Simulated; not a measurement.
Single-point calculation of MgO

- system: MgO (slab, 2 atoms in the cell)
- method: DFT, PBEsol, dispersion d3bj, plane waves, PAW, no spin polarisation

Figures and captions count atoms from 1; the log counts them from 0 in places.

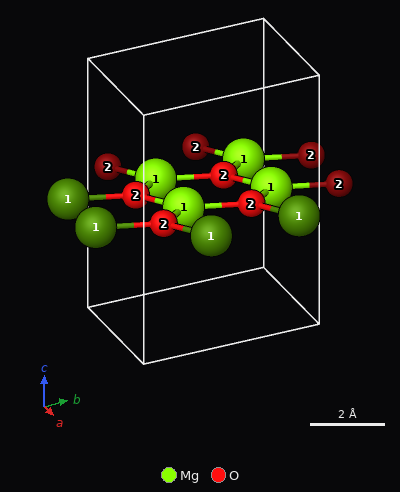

Figure 1. The structure (ball-and-stick view of the 2 × 2 repeat of the cell, with the vacuum cut short, seen slightly off an axis; neighbours outside the cell are drawn fainter; atoms are numbered from 1 in the order of the input). Near neighbours in the crystal (not all of them lie inside the picture): Mg has 3 O at 1.90 Å; O has 3 Mg at 1.90 Å.

Summary:

```tsv
quantity	value
outcome	converged
electrons treated	16
free energy	−2472.7473 eV
Fermi energy	−2.449 eV
gap on the k-point mesh	3.37 eV
largest force (length of the vector)	under 0.001 eV/Å
hardware	1 thread of Intel Xeon @ 2.50GHz (Skylake/Cascade Lake), 32 GiB of memory available, shared host
wall time	2.8 s
peak memory	0.39 GiB
```

Settings chosen away from the usual ones: hamiltonian.xc set to pbesol (from pbe); hamiltonian.pseudopotentials set to {"kind": "paw", "source": "dft"}. These settings are looser than, or depart from, a standard set-up, so the numbers are not reference values for this system. The program warns: the cutoff is below the recommended one.

Input file:
```yaml
crystal:
  lattice:
    - [3.2945171172, 0.0, 0.0]
    - [-1.6472585586, 2.8531355167, 0.0]
    - [0.0, 0.0, 17.5]
  atoms:
    - { symbol: Mg, position: [0.3333333333, 0.6666666667, 0.2571428571] }
    - { symbol: O, position: [0.6666666667, 0.3333333333, 0.2571428571] }
basis:
  ecutwfc: 420
kpoints:
  mp_grid: { grid: [9, 9, 1] }
hamiltonian:
  xc: pbesol
  pseudopotentials: { kind: paw, source: dft }
  dispersion: d3bj
scf:
  occupations: { method: gaussian, width: 0.05 }
output:
  forces: true
  eigenvalues: true
efield:
  axis: 3
  dipole_correction: true
  ramp_width: 0.04
```

Launch command:
```bash
dft run input.yaml --threads 1 --pin off --max-ram 3072MiB --backend cpu --events-out ev --progress --plain --runs-dir out
```

Log:
```
Warning: basis.ecutwfc = 420 eV is below the records' recommended 930 eV, and the density's cutoff is lower with it unless basis.ecutrho_ratio is high enough to keep the records' density cutoff: compare with a run at a higher cutoff
Engine: dft, x86_64-unknown-linux-gnu
Pseudopotentials: kind: paw
Pseudopotential: Mg, paw, valence charge 10, recommended cutoff 620 eV (normal), Mg.paw
Pseudopotential: O, paw, valence charge 6, recommended cutoff 930 eV (normal), O.paw
Functional definition: PBEsol
  exchange = pbesol_x
  correlation = pbesol_c
Crystal: 2 atoms, lattice volume = 164.495 Å³
Basis set: ecut = 420 eV, 3287 PW (Γ), exchange–correlation on 50×50×270 points (8 copies of the dense FFT grid, shifted against one another)
Bands: 12, of which v1, the nominal top of the filled ones, is band 8 counted from 1 (7 counted from 0)
Symmetry: 6 space group operations
k-points: 12 of 81 (time reversal used)
Non-local potential: Mg, projectors of the file, l = 0: 2, l = 1: 3, l = 2: 1, l = 3: 1
Non-local potential: O, projectors of the file, l = 0: 2, l = 1: 2, l = 2: 1
PAW form: soft (Blöchl's): semilocal exchange-correlation on the pseudo side does not see the compensation charge
PAW frozen core: Mg, regenerated for the run's functional, and the local potential with it (the file was generated under x = pbe(κ = 0.804, μ = 0.2195149727645171), c = pbe(β = 0.06672455060314922))
PAW frozen core: O, regenerated for the run's functional, and the local potential with it (the file was generated under x = pbe(κ = 0.804, μ = 0.2195149727645171), c = pbe(β = 0.06672455060314922))
PAW one-centre angular grid: Mg, 194 points (default); XC on 64 Gauss nodes
PAW one-centre angular grid: O, 110 points (default); XC on 64 Gauss nodes
Initial density: superposition of atomic densities (neutral atoms: chi_scale 0, normalization atom)
Initial wavefunctions: pseudopotential atomic-orbital guess
Functional: x = pbesol(κ = 0.804, μ = 0.12345679012345678), c = pbesol(β = 0.046)
SCF iter   1: F=—  HF=-2475.298067 eV  |F-HF|=—  |Δ(HF+E_count)|=         —  Δρ=6.13e-2  dr2=8.37e0  ethr=3.10e-3  p=-0.000 e·Å  D=-4.68e-6 V/Å  ΔV_dip=0.00 eV  dr2_dipole=3.75e-10  V_vac-E_F(+/−)=8.45/8.45 eV  ⟨swp⟩=6.3  Hψ=954  notcnv=0
efield: sawtooth ramp at fractional position 0.7371 (placed from the atoms, in the widest stretch of the axis that holds none; the zero of the levels goes with the place), width 0.0400; the density the first Hamiltonian is built on has a dipole p = -0.000 e·Å; the dipole correction subtracts the counter field D = -4.68e-6 V/Å, which shifts the + side's vacuum level by +0.00 eV against the − side's; the planar-averaged density in the ramp window peaks in size at 8.8e-6 e/Å³
preconditioner: auto → none  [insulator: Δε(μ)=6.669 eV  Ē_g=12.397 eV  σ=0.050 eV  W_gap=1.00  n_scr=10 (ndim 8)  ℏωp=7.1 eV  f_vac=0.722  D(μ)=0.00/eV (n_scr^D=0)  ε∞_Penn≈1.3]
SCF iter   2: F=—  HF=-2473.512843 eV  |F-HF|=—  |Δ(HF+E_count)|=    1.79e0  Δρ=5.64e-2  dr2=3.15e0  ethr=3.10e-3  p=-0.000 e·Å  D=-1.90e-5 V/Å  ΔV_dip=0.00 eV  dr2_dipole=9.35e-10  V_vac-E_F(+/−)=3.86/3.86 eV  ⟨swp⟩=3.5  Hψ=427  notcnv=0
SCF iter   3: F=—  HF=-2472.799551 eV  |F-HF|=—  |Δ(HF+E_count)|=   7.13e-1  Δρ=1.21e-2  dr2=2.17e-1  ethr=3.10e-3  p=-0.000 e·Å  D=-6.01e-6 V/Å  ΔV_dip=0.00 eV  dr2_dipole=6.10e-12  V_vac-E_F(+/−)=5.00/5.00 eV  ⟨swp⟩=2.9  Hψ=319  notcnv=0
SCF iter   4: F=—  HF=-2472.756517 eV  |F-HF|=—  |Δ(HF+E_count)|=   4.30e-2  Δρ=3.95e-3  dr2=3.66e-2  ethr=1.36e-3  p=-0.000 e·Å  D=-1.36e-5 V/Å  ΔV_dip=0.00 eV  dr2_dipole=7.11e-11  V_vac-E_F(+/−)=3.63/3.63 eV  ⟨swp⟩=3.2  Hψ=365  notcnv=0
SCF iter   5: F=—  HF=-2472.748339 eV  |F-HF|=—  |Δ(HF+E_count)|=   8.18e-3  Δρ=1.47e-3  dr2=5.33e-3  ethr=2.29e-4  p=-0.000 e·Å  D=-9.10e-6 V/Å  ΔV_dip=0.00 eV  dr2_dipole=5.20e-12  V_vac-E_F(+/−)=3.83/3.83 eV  ⟨swp⟩=2.2  Hψ=217  notcnv=0
SCF iter   6: F=—  HF=-2472.747043 eV  |F-HF|=—  |Δ(HF+E_count)|=   1.30e-3  Δρ=1.23e-4  dr2=1.57e-5  ethr=3.33e-5  p=-0.000 e·Å  D=-8.49e-6 V/Å  ΔV_dip=0.00 eV  dr2_dipole=1.48e-11  V_vac-E_F(+/−)=3.95/3.95 eV  ⟨swp⟩=2.0  Hψ=176  notcnv=0
SCF iter   7: F=—  HF=-2472.747261 eV  |F-HF|=—  |Δ(HF+E_count)|=   2.18e-4  Δρ=2.55e-5  dr2=5.73e-7  ethr=9.79e-8  p=-0.000 e·Å  D=-5.01e-6 V/Å  ΔV_dip=0.00 eV  dr2_dipole=2.92e-12  V_vac-E_F(+/−)=3.96/3.96 eV  ⟨swp⟩=2.1  Hψ=228  notcnv=0
SCF iter   8: F=-2472.747261 eV  HF=-2472.747261 eV  |F-HF|=1.16e-8  |Δ(HF+E_count)|=   1.91e-8  Δρ=3.31e-6  dr2=3.13e-8  ethr=6.25e-10  p=-0.000 e·Å  D=-2.80e-6 V/Å  ΔV_dip=0.00 eV  dr2_dipole=7.37e-13  V_vac-E_F(+/−)=3.96/3.96 eV  ⟨swp⟩=7.8  Hψ=828  notcnv=0
SCF 1 converged in 8 iterations: F = -2472.747261 eV  dr2 = 3.13e-8
  greatest PAW one-centre occupation: 0.986 electrons in one spin orbital (limit 2), on the Mg atom at site 0 (counted from 0), in its partial waves of l = 0
```

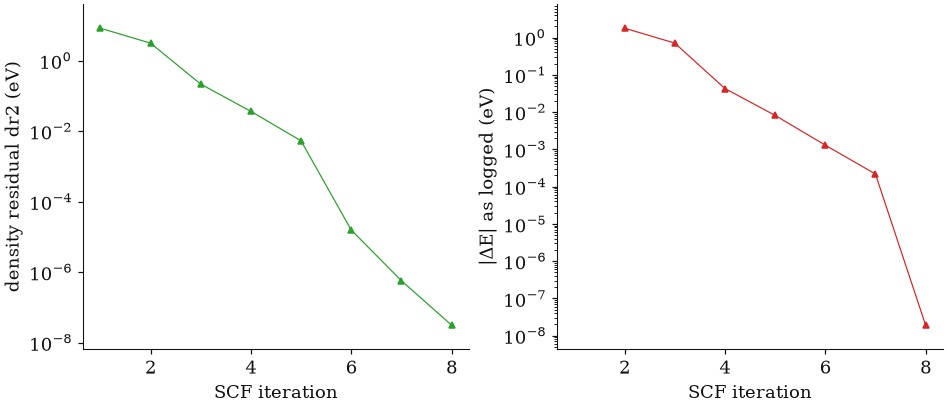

Figure 2. Convergence of the self-consistent field: density residual dr2 and size of the energy change against the SCF iteration. The residual falls at every step.

```
SCF converged after 8 iterations
Free energy (F): -2472.747261 eV
Harris-Foulkes:  -2472.747261 eV  (|F-HF|=1.16e-8)
Internal energy: -2472.747261 eV  (E = F + TS)
E sigma→0 (E₀):  -2472.747261 eV
Fermi energy:    -2.449003 eV
Dipole field:    D = -0.000004 V/Å  (p = -0.000004 e·Å, saw-weighted, corrected)
Work function:   Φ+ = 3.9604 eV   Φ− = 3.9604 eV
Levels:          The Fermi level and band energies are counted from a zero that moves with the ramp; work functions are not
--- Per-component energies (eV) ---
  E_band       = -478.169647
  E_kinetic    = 435.314006
  E_local      = -7870.825459  (includes V_loc(G=0)·N_el)
  E_nonlocal   = -28.525848
  E_hartree    = 3601.702169
  E_xc         = -143.779397
  E_vxc        = -186.623834  (∫ρ·V_xc dr)
  E_paw        = -403.355389  (= ΣΔE_a)
  E_vpaw       = -30.903307  (= ΣTr[D̂ρ^β])
  E_aug_tail   = -0.000643  (compensation charges beyond the density's cutoff)
  E_efield     = 0.000000  (sawtooth field / dipole correction)
  E_vefield    = 0.000000  (∫n·V_field dr)
  E_ewald      = 1936.741547
  E_disp       = -0.112398  (pairwise vdW)
  E_core_change = 0.094150  (= ΣΔE_core)
  E_smearing   = -0.000000  (= −TS)
  E_closure    = -0.000000  (closes the sum)
  Σ components = -2472.747261   (vs F -2472.747261, Δ=0.00e0)
--- Forces (eV/Å), atoms counted from 1 ---
  atom   1  Mg    -0.00000000     0.00000000     0.00000008
  atom   2  O     -0.00000000     0.00000000     0.00000688
  max |Σ_I F_I| component: 6.97e-6 eV/Å
--- Band table (eV; the first three rows and the last of 12) ---
  k-point 0: bands = ["-75.8939", "-42.9590", "-42.7766", "-42.7766", "-19.7757", "-5.1082", "-4.5066", "-4.5066", "-0.7644", "1.0236", "1.3696", "2.5444"]
  k-point 1: bands = ["-75.8937", "-42.9568", "-42.7790", "-42.7770", "-19.7271", "-5.0112", "-4.8291", "-4.5286", "-0.3819", "1.2036", "1.6077", "2.7312"]
  k-point 2: bands = ["-75.8932", "-42.9566", "-42.7823", "-42.7775", "-19.6019", "-5.4731", "-4.7756", "-4.5861", "0.5289", "1.7143", "2.3106", "3.2881"]
  k-point 11: bands = ["-75.8919", "-42.9542", "-42.7980", "-42.7873", "-19.2913", "-5.8407", "-5.7526", "-4.1341", "4.5706", "4.9694", "4.9961", "5.3210"]
```
